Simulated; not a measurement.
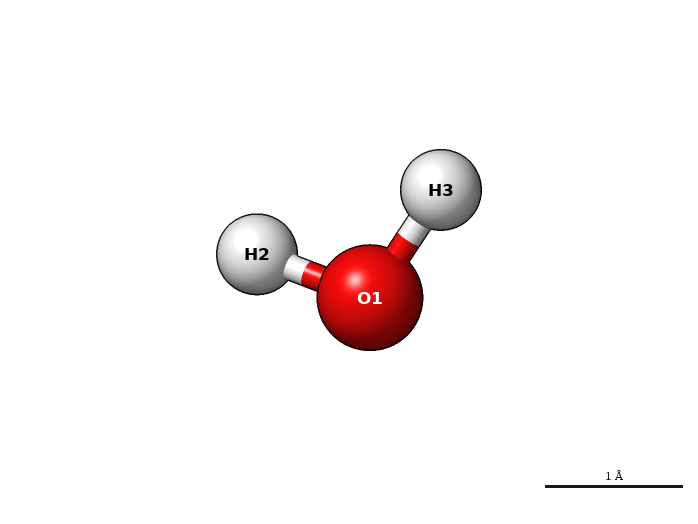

The view is orthographic, and the bar gives the scale. Computed geometry: PBE0-D4/def2-TZVP optimisation.

Reconstruct the coordinates (Å) as seen: x to the right, y up, z towards the viewer, origin at the mean of the atomic positions.

```xyz
3
H2O
O    0.10  -0.37   0.07
H   -0.73  -0.05  -0.30
H    0.62   0.42   0.23
```

The PBE0-D4/def2-TZVP relaxation behind this (3 atoms in its input) took 2.4 s on 8 threads of Intel Xeon at 2.5 GHz. The host was shared, so the time is rough. The program was a development build.
